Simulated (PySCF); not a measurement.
Input

```
{"job": {"kind": "nmr", "xc": "PBE0", "basis": "pcSseg-1"}, "charge": 0, "multiplicity": 1}
C     -3.069416    -0.010230    -0.006052
C     -1.637052     0.536368     0.029536
C     -1.217055     0.756463     1.456752
O     -0.275066     0.233205     1.974597
O     -0.787436    -0.315445    -0.657742
Si     0.716614    -0.821660    -0.323025
P      1.190152    -1.632841    -2.348770
O      1.702364     0.436874    -0.072826
Si     3.095000     1.131575     0.375828
H     -3.757164     0.687631     0.463135
H     -3.109902    -0.964963     0.512412
H     -3.362966    -0.165144    -1.040208
H     -1.614674     1.523872    -0.461595
H     -1.874843     1.454165     2.007353
H      0.848911    -1.763408     0.781415
H      2.357883    -2.253274    -1.945936
H      0.450656    -2.790782    -2.202389
H      3.002295     2.475856    -0.190797
H      4.198084     0.355423    -0.190581
H      3.138468     1.136993     1.835855
```

Run with:

```sh
OMP_NUM_THREADS=1 python probes_run.py task.json out
```

Geometry: GFN2-xTB.

Theory: PBE0/pcSseg-1, SCF density, gas phase, non-relativistic in PySCF 2.14.0.

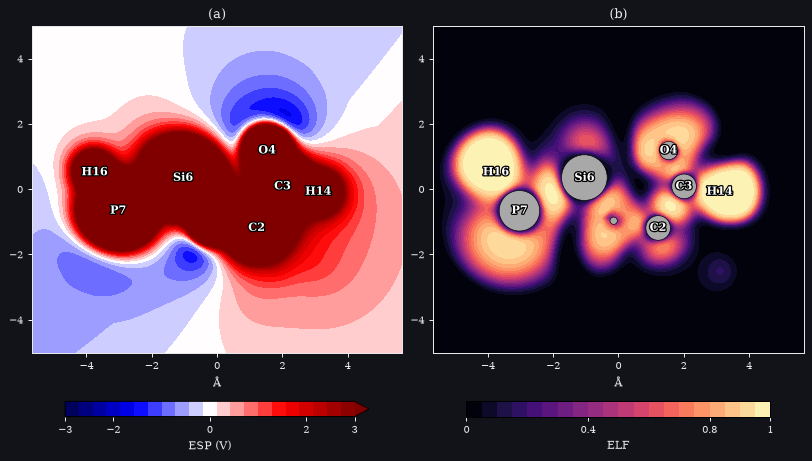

C3H11O3PSi2. (a) molecular electrostatic potential; (b) electron localisation function on the plane of atoms Si6, P7 and H16. Grey discs cover the atomic cores in the ELF map.

**Read the bonding off the picture.**

Atoms in the plane: C, O, Si, P and H. C–O (1.20 Å): the ELF peaks at about 0.85 between the atoms; a short, multiple covalent bond. C–C (1.50 Å): the ELF peaks at about 0.95 between the atoms, as expected for localised, covalent bonding. Si–P (2.23 Å): the ELF peaks at about 1 between the atoms, as expected for localised, covalent bonding. C–H (1.11 Å): the ELF climbs to about 1 towards the hydrogen, as it does in any bond to H; an ordinary covalent bond to hydrogen. P–H (1.38 Å): the ELF climbs to about 1 towards the hydrogen. The ELF also peaks beside P7, O5 and O4, away from the bonds: lone-pair regions. Outside the dense part of the molecule the potential is most negative (−1.6 V) near O4.

Timing: the PBE0/pcSseg-1 NMR shielding run behind this (20 atoms in its input) took 3.1 min (wall time) on one thread of Intel Xeon at 2.5 GHz, with a peak memory of 1.1 GiB. The host was shared with other jobs, which can slow a run.
